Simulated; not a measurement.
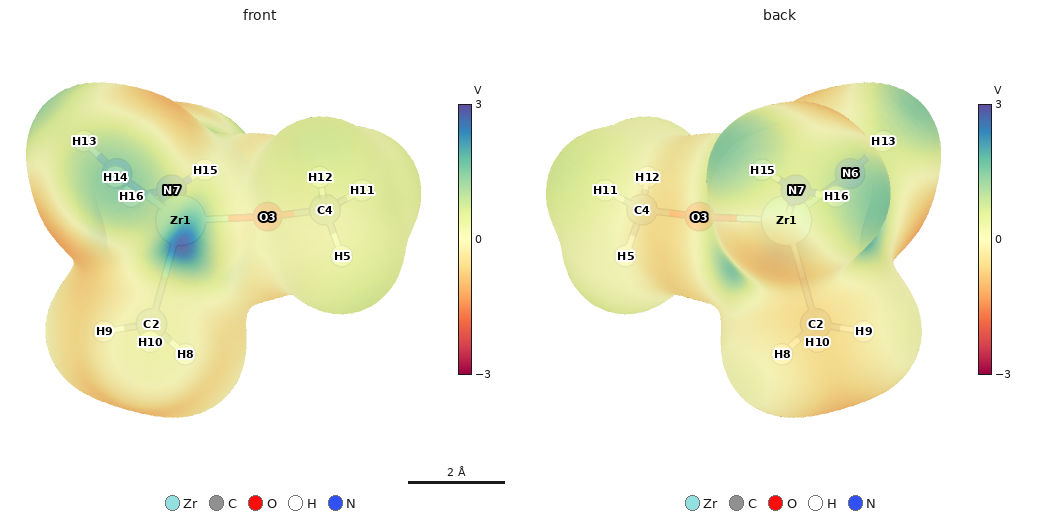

C$_{2}$H$_{10}$N$_{2}$OZr. The molecular electrostatic potential painted on the density surface at 0.002 e/bohr³, seen from the front and from behind; red is negative and blue positive.

The reactant side of a reaction path; geometry: PBE0-D4/def2-TZVP; core potentials replace the inner electrons of Zr.

Method: RKS PBE0-D4/def2-TZVPP.

```xyz
16

Zr   -0.1901    0.1697   -0.4603
C     0.0749    2.1689    0.5300
O     0.0954   -1.1544    0.8989
C     0.5542   -2.1381    1.7647
H     0.8994   -1.6934    2.7044
N     1.1940    0.1268   -1.9660
N    -2.0755    0.0905   -1.2341
H    -0.5699    2.2659    1.4114
H    -0.1688    2.9936   -0.1503
H     1.1093    2.3219    0.8608
H    -0.2473   -2.8476    1.9975
H     1.3868   -2.6961    1.3215
H     1.0038    0.1105   -2.9586
H     2.1948    0.0542   -1.8377
H    -2.8007   -0.5907   -1.0586
H    -2.4605    0.8183   -1.8237
```

### Where is the surface potential most negative and most positive?

The most negative region (about −1.1 V) lies over N6, the most positive (about +2.4 V) over Zr1. N6 is a likely acceptor of a hydrogen bond.

Time and hardware: the PBE0-D4/def2-TZVPP run behind this (16 atoms in its input) took 17 s of wall time on one NVIDIA H100 GPU, with 2 threads (processor not recorded). The GPU was shared, so the time is rough. The program was a development build.
